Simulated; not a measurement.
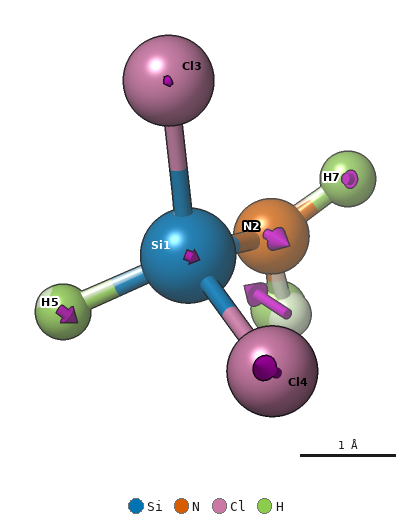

This is a relaxation of SiNH$_{3}$Cl$_{2}$. The starting structure is drawn faded, the final one solid; purple arrows show the displacements, 5 times their true length. The two geometries are superimposed by the best rigid fit.

Style: ball-and-stick. Shown from a free direction.

All numbers below come from RKS PBE0-D4/def2-TZVP. Settings: force threshold 0.005 eV/Å; at most 200 steps.

What happened in the run?

Answer. The atom that moves furthest after the best rigid fit is an H atom (0.15 Å). Largest moves by element: H 0.15 Å, Cl 0.11 Å, N 0.07 Å, Si 0.04 Å. Some distances before and after: N–Si 1.727 → 1.692 Å, Cl–Si 2.029 → 2.041 Å, Cl–Si 2.045 → 2.056 Å, H–N 1.014 → 1.008 Å. Among the angles between lasting bonds that change: Si–N–H 115.7° → 120.6°, Si–N–H 115.7° → 120.1°, H–N–H 109.0° → 111.9°. Over 8 accepted moves (9 points after the start) the energy falls by 0.031 eV. Largest force component: 0.76 eV/Å at the start, 0.0014 eV/Å at the end. The line search rejected the trial step at point 4 of the run, counted from 0.

Timing: the PBE0-D4/def2-TZVP relaxation behind this (7 atoms in its input) took 13 s on 8 threads of Arm Neoverse V1. The command was `dft run in.yaml --threads 8 --pin off --events-out ev --progress --plain --max-ram 19148MiB`. The host was shared with other jobs. The program was a development build.
